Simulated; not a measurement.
# How many bands does the GW gap of BP (honeycomb bilayer) need?

How do accuracy and time trade against each other in G0W0 on BP (honeycomb bilayer)?

Method: G0W0 on PBEsol, plane waves, PAW; PAW set soft_1.

### 1. Starting point

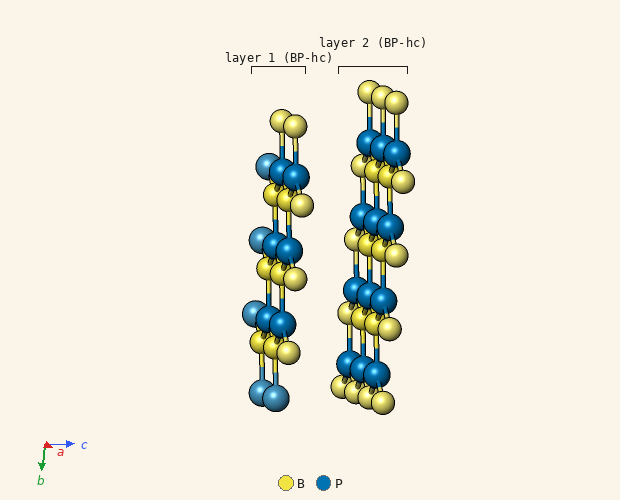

The starting structure, seen from the side, with the c axis across the page (boron yellow, phosphorus blue). 2×3×1 cells are drawn. Some periodic images of atoms are drawn too.

The cell holds 4 atoms: 2 B and 2 P. Its edges and angles: a = 3.192 Å, b = 3.192 Å, c = 30.200 Å, α = 90.0°, β = 90.0°, γ = 120.0°. Regions: layer 1 (BP-hc), 2 atoms (1 B and 1 P); layer 2 (BP-hc), 2 atoms (1 B and 1 P). Vacuum lies along c.

The structure was relaxed with PBEsol-D3(BJ). The runs that relaxed it are not among those shown. The Coulomb interaction is cut off across the vacuum.

### 2. 158 empty bands, screening to 41 eV

G0W0 replaces the xc potential by the self-energy, built once from these orbitals. Only a window of levels is corrected, while the sums run over the empty bands that the input names. This step takes PAW set soft_1 files.

Input file input.yaml:

```yaml
crystal:
  lattice:
    - [3.1917572081, 0.0, 0.0]
    - [-1.595878604, 2.7641428249, 0.0]
    - [0.0, 0.0, 30.2]
  atoms:
    - { symbol: B, position: [0.3333333333, 0.6666666667, 0.4424604449] }
    - { symbol: P, position: [0.6666666667, 0.3333333333, 0.4434499616] }
    - { symbol: B, position: [0.6666666667, 0.3333333333, 0.5568070282] }
    - { symbol: P, position: [0.0, 0.0, 0.5575395551] }
  periodic: [true, true, false]
kpoints:
  mp_grid: { grid: [6, 6, 1] }
hamiltonian:
  xc: pbesol
  pseudopotentials: { kind: paw, paw: { folder: soft_1 }, xc_functional: pbe }
scf:
  occupations: { method: fixed }
gw:
  n_empty_bands: 158
  ecut_chi: 41
  qp_bands: [v2, c2]
  qp_kpoints: band_edges
  screening: { model: contour_deformation }
```

Run with:

```
> dft run input.yaml --threads 4 --pin off --max-ram 17510MiB --backend cpu --events-out ev --progress --plain --runs-dir out
```

Numbers of over 12 decimals in the logs are rounded to 6 here.

The log of the run:

```text
Engine: dft, x86_64-unknown-linux-gnu
Pseudopotentials: kind: paw
Pseudopotential: B, paw, valence charge 3, recommended cutoff 420 eV (normal), soft_1/B.paw
Pseudopotential: P, paw, valence charge 5, recommended cutoff 420 eV (normal), soft_1/P.paw
Functional definition: PBEsol
  exchange = pbesol_x
  correlation = pbesol_c
Crystal: 4 atoms, lattice volume = 266.439 Å³
Basis set: ecut = 420 eV, 5273 PW (Γ)
Bands: 12, of which v1, the nominal top of the filled ones, is band 8 counted from 1 (7 counted from 0)
Symmetry: 6 space group operations
Space group: P3m1 (ITA 156), of the structure as read, at distance tolerance 6.4e-5 Å
k-points: 7 of 36 (time reversal used)
Non-local potential: B, projectors of the file, l = 0: 2, l = 1: 2, l = 2: 1
Non-local potential: P, projectors of the file, l = 0: 2, l = 1: 2, l = 2: 1
PAW form: soft (Blöchl's): semilocal exchange-correlation on the pseudo side does not see the compensation charge
PAW frozen core: B, regenerated for the run's functional, and the local potential with it (the file was generated under x = pbe(κ = 0.804, μ = 0.219515), c = pbe(β = 0.066725))
PAW frozen core: P, regenerated for the run's functional, and the local potential with it (the file was generated under x = pbe(κ = 0.804, μ = 0.219515), c = pbe(β = 0.066725))
PAW one-centre angular grid: B, 110 points (default); XC on 64 Gauss nodes
PAW one-centre angular grid: P, 110 points (default); XC on 64 Gauss nodes
Initial density: superposition of atomic densities (neutral atoms: chi_scale 0, normalization atom)
Initial wavefunctions: pseudopotential atomic-orbital guess
Functional: x = pbesol(κ = 0.804, μ = 0.123457), c = pbesol(β = 0.046)
SCF iter   1: F=—  HF=-1786.865726 eV  |F-HF|=—  |Δ(HF+E_count)|=         —  Δρ=3.88e-2  dr2=4.67e0  ethr=3.10e-3  ⟨swp⟩=7.6  Hψ=694  notcnv=0  defer=11
preconditioner: auto → none  [insulator: Δε(μ)=0.041 eV  Ē_g=10.154 eV  n_scr=16 (ndim 8)  ℏωp=9.1 eV  f_vac=0.717  ε∞_Penn≈1.8]
SCF iter   2: F=—  HF=-1785.429417 eV  |F-HF|=—  |Δ(HF+E_count)|=    1.44e0  Δρ=1.47e-2  dr2=6.22e-1  ethr=3.10e-3  ⟨swp⟩=5.1  Hψ=339  notcnv=0  defer=12
SCF iter   3: F=—  HF=-1785.341028 eV  |F-HF|=—  |Δ(HF+E_count)|=   8.84e-2  Δρ=6.51e-3  dr2=5.31e-1  ethr=3.10e-3  ⟨swp⟩=4.6  Hψ=254  notcnv=0  defer=12
SCF iter   4: F=—  HF=-1785.349494 eV  |F-HF|=—  |Δ(HF+E_count)|=   8.47e-3  Δρ=5.58e-3  dr2=1.23e0  ethr=3.10e-3  ⟨swp⟩=4.3  Hψ=248  notcnv=0  defer=13  recentre
SCF iter   5: F=—  HF=-1785.274886 eV  |F-HF|=—  |Δ(HF+E_count)|=   7.46e-2  Δρ=2.78e-3  dr2=1.03e-1  ethr=3.10e-3  ⟨swp⟩=3.1  Hψ=244  notcnv=0  defer=12
SCF iter   6: F=—  HF=-1785.261037 eV  |F-HF|=—  |Δ(HF+E_count)|=   1.38e-2  Δρ=1.22e-3  dr2=2.89e-2  ethr=6.45e-4  ⟨swp⟩=2.1  Hψ=149  notcnv=0  defer=14
SCF iter   7: F=—  HF=-1785.257347 eV  |F-HF|=—  |Δ(HF+E_count)|=   3.69e-3  Δρ=3.37e-4  dr2=9.56e-4  ethr=1.80e-4  ⟨swp⟩=3.7  Hψ=199  notcnv=0  defer=13
SCF iter   8: F=—  HF=-1785.257353 eV  |F-HF|=—  |Δ(HF+E_count)|=   5.69e-6  Δρ=1.90e-4  dr2=7.31e-4  ethr=5.97e-6  ⟨swp⟩=3.7  Hψ=219  notcnv=0  defer=13
SCF iter   9: F=—  HF=-1785.257212 eV  |F-HF|=—  |Δ(HF+E_count)|=   1.41e-4  Δρ=8.22e-5  dr2=2.71e-4  ethr=4.57e-6  ⟨swp⟩=2.7  Hψ=138  notcnv=0  defer=13
SCF iter  10: F=—  HF=-1785.257172 eV  |F-HF|=—  |Δ(HF+E_count)|=   3.92e-5  Δρ=2.63e-5  dr2=9.31e-6  ethr=1.69e-6  ⟨swp⟩=2.1  Hψ=120  notcnv=0  defer=12
SCF iter  11: F=—  HF=-1785.257171 eV  |F-HF|=—  |Δ(HF+E_count)|=   1.14e-6  Δρ=1.59e-5  dr2=1.70e-6  ethr=5.82e-8  ⟨swp⟩=2.9  Hψ=165  notcnv=0  defer=11
SCF iter  12: F=-1785.257171 eV  HF=-1785.257171 eV  |F-HF|=4.25e-8  |Δ(HF+E_count)|=   5.51e-7  Δρ=3.36e-6  dr2=5.58e-8  ethr=6.25e-10  ⟨swp⟩=11.9  Hψ=783  notcnv=0
SCF 1 converged in 12 iterations: F = -1785.257171 eV  dr2 = 5.58e-8
  greatest PAW one-centre occupation: 0.767 electrons in one spin orbital (limit 2), on the P atom at site 1 (counted from 0), in its partial waves of l = 0
NSCF: frozen V_eff on 7 k-points
G₀W₀ screening: q 1/7
[... further progress lines ...]
SCF converged after 12 iterations
Free energy (F): -1785.257171 eV
Harris-Foulkes:  -1785.257171 eV  (|F-HF|=4.25e-8)
Internal energy: -1785.257171 eV  (E = F + TS)
E sigma→0 (E₀):  -1785.257171 eV
Fermi energy:    -5.127974 eV
--- Per-component energies (eV) ---
  E_band       = -180.206190
  E_kinetic    = 236.322032
  E_local      = -14620.608768  (includes V_loc(G=0)·N_el)
  E_nonlocal   = 81.896598
  E_hartree    = 7170.292642
  E_xc         = -208.603308
  E_vxc        = -197.705908  (∫ρ·V_xc dr)
  E_paw        = -1236.718045  (= ΣΔE_a)
  E_vpaw       = -20.699991  (= ΣTr[D̂ρ^β])
  E_aug_tail   = 0.000012  (compensation charges beyond the density's cutoff)
  E_ewald      = 6792.040052
  E_core_change = 0.121614  (= ΣΔE_core)
  E_smearing   = -0.000000  (= −TS)
  E_closure    = -0.000000  (closes the sum)
  Σ components = -1785.257171   (vs F -1785.257171, Δ=0.00e0)
--- Band table (eV; the first three rows and the last of 7) ---
  k-point 0: bands = [... 4 lower, -6.9707, -6.9707, -6.6709, -6.6709, -1.3382 (-1.3384°), -0.6876, -0.6876, -0.5304]
  k-point 1: bands = [... 4 lower, -8.4763, -8.1556, -7.6718, -7.3600, -1.4011 (-1.4011°), -1.0595 (-1.0595°), -0.7242, 0.0148]
  k-point 2: bands = [... 4 lower, -8.6403, -8.3852, -8.3197, -6.9085, -2.3672, -2.1617, -1.7622, -1.1353]
  k-point 6: bands = [... 4 lower, -11.7391, -11.4387, -5.6890, -5.1280, -4.5527, -3.8713, 0.8276, 1.2746]
  ° read free of the cell's end (the report's vacuum.weakly_bound_levels)
--- G₀W₀: contour deformation, 7 samples at zero and on the imaginary axis and 2 off it, 36 q-points, 158 empty bands' worth ---
  eigenvalues of the whole cell's RPA ε∞ on this k-mesh (on a slab, of 1 + 4πα/V) = 1.1797, 7.1566, 7.1566; static W/v taken at q = 0 is 0.347210
  gw.qp_kpoints: band_edges: 5 of 7 stored k-points solved, in 1 pass; an edge of the gap read off the rows below is read off those points alone
    valence top: of the k-points left out ik 2 came nearest to being solved in a further pass, in band 8 (counted from 1, as in the quasiparticle table): it holds the edge there only if its correction is more favourable than any solved in that band by at least 1.742 eV; those differ by 0.057 eV
    conduction bottom: of the k-points left out ik 2 came nearest to being solved in a further pass, in band 9 (counted from 1, as in the quasiparticle table): it holds the edge there only if its correction is more favourable than any solved in that band by at least 1.778 eV; those differ by 0.792 eV
  `?` marks the rows in doubt; gw_qp.tsv's column doubts and the gw_qp event give each row's grounds
    ik  band        ε_KS         Σx   Σc(E_QP)       V_xc       Z   E_QP_lin       E_QP  E_QP is
     0     7     -6.6709   -17.7933     2.6734   -15.1579  0.6592    -6.6329    -6.6329  root
     0     8     -6.6709   -17.7933     2.6734   -15.1579  0.6592    -6.6329    -6.6329  root
     0     9     -1.3382    -2.4542    -2.8669    -5.3732  0.7248    -1.2859    -1.2862  root
     0    10     -0.6876    -7.7770    -4.6190   -13.3093  0.6413     0.2167     0.2256  root
     1     7     -7.6718   -17.7768     2.8776   -14.9075  0.6411    -7.6635    -7.6635  root
     1     8     -7.3600   -17.7872     2.8586   -14.9326  0.6480    -7.3560    -7.3560  root
     1     9     -1.4011    -7.4927    -4.4121   -12.7493  0.6575    -0.5705    -0.5567  root
     1    10     -1.0595    -6.8678    -4.2349   -11.8706  0.6589    -0.3078    -0.2916  root
     3     7     -6.7855   -13.5987     1.6889   -11.8610  0.6373    -6.8347    -6.8343  root
     3     8     -6.0574   -13.3945     1.3299   -12.0457  0.6490    -6.0764    -6.0764  root
     3     9     -3.8840    -7.5616    -3.2631   -11.2678  0.6643    -3.3940    -3.4409  root
     3    10     -3.4444    -7.5988    -3.4220   -11.4949  0.6493    -2.9183    -2.9703  root ?
     5     7     -7.1155   -13.4466     1.8259   -11.5587  0.6277    -7.1779    -7.1775  root
     5     8     -5.8871   -13.5973     1.2531   -12.3388  0.6513    -5.8925    -5.8925  root
     5     9     -3.5889    -7.5060    -3.4160   -11.3917  0.6579    -3.0623    -3.1193  root ?
     5    10     -2.7939    -7.7587    -3.7637   -12.0190  0.6373    -2.2257    -2.2974  root ?
     6     7     -5.6890   -12.8922     0.6918   -12.2611  0.6605    -5.6287    -5.6282  root
     6     8     -5.1280   -13.6560     0.9509   -12.7049  0.6592    -5.1282    -5.1282  root
     6     9     -4.5527    -7.6197    -2.9971   -11.0764  0.6601    -4.0368    -4.0930  root ?
     6    10     -3.8713    -8.4138    -2.9802   -11.8559  0.6618    -3.3541    -3.4093  root ?
```

It took 10 s on 4 threads of Intel Xeon 6975P-C (Granite Rapids), shared host; peak memory 1.2 GiB.

This step gave:

```yaml
bands_summed: 166
plane_waves_in_the_screening_matrix: 169
q_points_in_the_mesh: 36
g0w0_gap_on_the_mesh: 1.035 eV
k_of_the_valence_top: 0.3333, 0.3333, 0
k_of_the_conduction_bottom: 0.3333, 0.3333, 0
starting_gap_on_the_mesh: 0.5753 eV
z_at_the_valence_top: 0.6592
z_at_the_conduction_bottom: 0.6601
least_direct_g0w0_gap_on_the_computed_points: 1.035 eV
```

The gap on the mesh goes from 0.58 eV to 1.04 eV, a correction of +0.46 eV. The program marks an edge row as in doubt. Between the two edge states, bare exchange in place of the xc potential would open the gap by 4.41 eV, and correlation takes back 3.95 eV.

### 3. 392 empty bands, screening to 75 eV

Bands and screening cutoff are moved together, since each hides the error of the other.

input.yaml: that of step 2 with these lines changed.

```diff
@@ -18,5 +18,6 @@
   occupations: { method: fixed }
+  convergence: { dr2_threshold: 1.0e-10 }
 gw:
-  n_empty_bands: 158
-  ecut_chi: 41
+  n_empty_bands: 392
+  ecut_chi: 75.0
   qp_bands: [v2, c2]
```

The log of the run:

```text
[...]
Crystal: 4 atoms, lattice volume = 266.439 Å³
Basis set: ecut = 420 eV, 5273 PW (Γ)
Bands: 12, of which v1, the nominal top of the filled ones, is band 8 counted from 1 (7 counted from 0)
[... 1 set-up line as in the run before ...]
[...]
k-points: 7 of 36 (time reversal used)
[...]
SCF iter   1: F=—  HF=-1786.865726 eV  |F-HF|=—  |Δ(HF+E_count)|=         —  Δρ=3.88e-2  dr2=4.67e0  ethr=3.10e-3  ⟨swp⟩=7.6  Hψ=694  notcnv=0  defer=11
[...]
SCF iter  15: F=-1785.257171 eV  HF=-1785.257171 eV  |F-HF|=2.05e-11  |Δ(HF+E_count)|=  8.03e-11  Δρ=9.45e-8  dr2=2.99e-11  ethr=1.00e-12  ⟨swp⟩=10.7  Hψ=701  notcnv=0
SCF 1 converged in 15 iterations: F = -1785.257171 eV  dr2 = 2.99e-11
[...]
NSCF: frozen V_eff on 7 k-points
G₀W₀ screening: q 1/7
[... further progress lines ...]
SCF converged after 15 iterations
Free energy (F): -1785.257171 eV
[...]
Internal energy: -1785.257171 eV  (E = F + TS)
E sigma→0 (E₀):  -1785.257171 eV
Fermi energy:    -5.127817 eV
[...]
--- Band table (eV; the first three rows and the last of 7) ---
  k-point 0: bands = [... 4 lower, -6.9708, -6.9708, -6.6709, -6.6709, -1.3382 (-1.3384°), -0.6878, -0.6878, -0.5303]
  k-point 1: bands = [... 4 lower, -8.4762, -8.1556, -7.6719, -7.3599, -1.4013 (-1.4012°), -1.0594 (-1.0594°), -0.7242, 0.0149]
  k-point 2: bands = [... 4 lower, -8.6404, -8.3852, -8.3197, -6.9084, -2.3672, -2.1617, -1.7622, -1.1353]
  k-point 6: bands = [... 4 lower, -11.7392, -11.4386, -5.6892, -5.1278, -4.5528, -3.8713, 0.8275, 1.2747]
  ° read free of the cell's end (the report's vacuum.weakly_bound_levels)
[...]
0     7     -6.6709   -17.7933     2.3490   -15.1579  0.6539    -6.9712    -6.9573  root
     0     8     -6.6709   -17.7933     2.3490   -15.1579  0.6539    -6.9712    -6.9573  root
     0     9     -1.3382    -2.4541    -2.9260    -5.3730  0.7237    -1.3454    -1.3454  root
     0    10     -0.6878    -7.7771    -5.0111   -13.3093  0.6372    -0.0587    -0.1666  root ?
     1     7     -7.6719   -17.7768     2.5752   -14.9075  0.6377    -7.9810    -7.9661  root
     1     8     -7.3599   -17.7872     2.5536   -14.9326  0.6432    -7.6761    -7.6609  root
     1     9     -1.4013    -7.4927    -4.7638   -12.7493  0.6506    -0.8332    -0.9085  root ?
     1    10     -1.0594    -6.8675    -4.5442   -11.8702  0.6547    -0.5485    -0.6009  root ?
     3     7     -6.7856   -13.5987     1.4973   -11.8610  0.6310    -7.0365    -7.0260  root
     3     8     -6.0573   -13.3944     1.1169   -12.0456  0.6426    -6.2969    -6.2892  root
     3     9     -3.8840    -7.5617    -3.4631   -11.2678  0.6584    -3.6328    -3.6410  root
[...]
6     7     -5.6892   -12.8924     0.4688   -12.2612  0.6543    -5.8548    -5.8515  root
     6     8     -5.1278   -13.6559     0.7224   -12.7049  0.6526    -5.3638    -5.3564  root
     6     9     -4.5528    -7.6197    -3.2023   -11.0765  0.6545    -4.2887    -4.2983  root
     6    10     -3.8713    -8.4137    -3.2082   -11.8558  0.6554    -3.6297    -3.6373  root
```

It took 47 s on 4 threads; peak memory 3.3 GiB.

Numbers from this step:

```
bands summed                                 : 400
plane waves in the screening matrix          : 379
q-points in the mesh                         : 36
G0W0 gap on the mesh                         : 1.058 eV
k of the valence top                         : 0.3333, 0.3333, 0
k of the conduction bottom                   : 0.3333, 0.3333, 0
starting gap on the mesh                     : 0.5750 eV
Z at the valence top                         : 0.6526
Z at the conduction bottom                   : 0.6545
least direct G0W0 gap on the computed points : 1.058 eV
```

Against the run with 6×6×1 mesh, 158 empty bands, screening to 41 eV, PAW set soft_1 files, the gap moves by +0.02 eV.

### 4. Convergence and cost

Times are wall times on 4 threads of Intel Xeon 6975P-C (Granite Rapids), shared host, good to a factor of about two.

```
 mesh           files            frequency  bands summed  cutoff (eV)  start (eV)  G0W0 (eV)  time  host memory (GiB)
6×6×1  PAW set soft_1  contour deformation           166           41       0.575      1.035  10 s                1.2
6×6×1  PAW set soft_1  contour deformation           400           75       0.575      1.058  47 s                3.3
```

How the two edges are built up, in eV (the quasiparticle level is the starting level plus Σx plus Σc less Vxc):

```csv
run,edge,start,Σx,Σc,Vxc,Z,QP
166 bands,valence top,-5.13,-13.66,0.95,-12.70,0.66,-5.13
166 bands,conduction bottom,-4.55,-7.62,-3.00,-11.08,0.66,-4.09
400 bands,valence top,-5.13,-13.66,0.72,-12.70,0.65,-5.36
400 bands,conduction bottom,-4.55,-7.62,-3.20,-11.08,0.65,-4.30
```

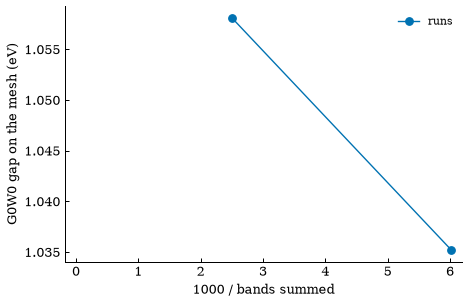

The gap against one over the number of bands.

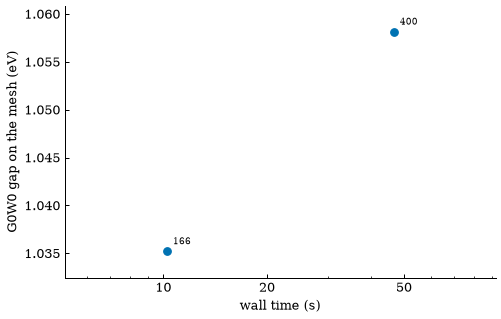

Result against wall time.

### 5. Outcome

| Item | Value |
| --- | --- |
| 166 bands, 41 eV | 1.035 eV |
| 400 bands, 75 eV | 1.058 eV |
| mesh and start | 6×6×1, PBEsol |

From 166 to 400 bands the gap moves by +0.02 eV while the time grows 4.6-fold. Σc changes by −0.23 eV at the valence top and −0.21 eV at the conduction bottom, so the levels themselves move more than the gap between them. The mesh in the plane is coarse for a sheet; gap and any exciton binding can still move on denser ones.

[Paths, hosts, dates, memory and timing lines, banners, echoed tables and standing remarks are left out of the program output.]

[Logs are printed without paths, hosts, clocks, repeated set-up lines and the standing remarks that a program may print on its own settings, such as how far it seeks lower states.]

[Runs of the session that timed out or met a known fault of the program may be left out.]

[Cells called generated may have been cut or substituted from an entry of the Crystallography Open Database or the Materials Project.]

[Hosts, paths, dates, database ids (printed as entryN), source tags and the programs' standing remarks are cut or masked in the printed files.]
